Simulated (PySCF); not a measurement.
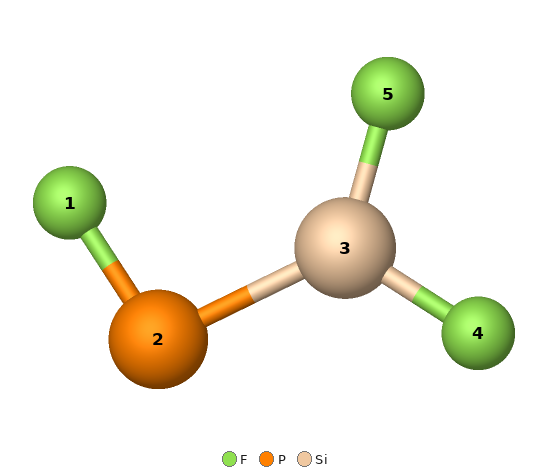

The geometry was computed by an optimisation with PBE0-D3(BJ)/def2-SVP. No frequency run is at hand to confirm it as a minimum.

Estimate the angles F1–P2–Si3, P2–Si3–F4, P2–Si3–F5, F4–Si3–F5.

```
    angle  degrees
F1–P2–Si3     97.8
P2–Si3–F4    121.9
P2–Si3–F5    131.0
F4–Si3–F5    107.1
```

Time and hardware: the PBE0-D3(BJ)/def2-SVP geometry optimisation behind this (5 atoms in its input) took 10 s of wall time on one thread of Arm Neoverse V2, with a peak memory of 0.33 GiB. The host was shared with other jobs.
